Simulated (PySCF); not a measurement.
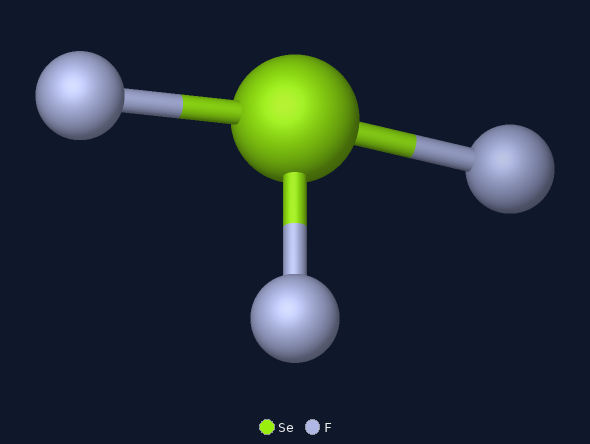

The picture shows a molecular structure as a ball-and-stick model.

Charge −1, singlet. The geometry was computed by an optimisation with PBE0/def2-SVPD.

Description:

The species is SeF₃⁻. The point group is C2v. All atoms lie on one plane.

Time and hardware: the run behind this (4 atoms in its input) took 24 s on 4 threads (processor not recorded).
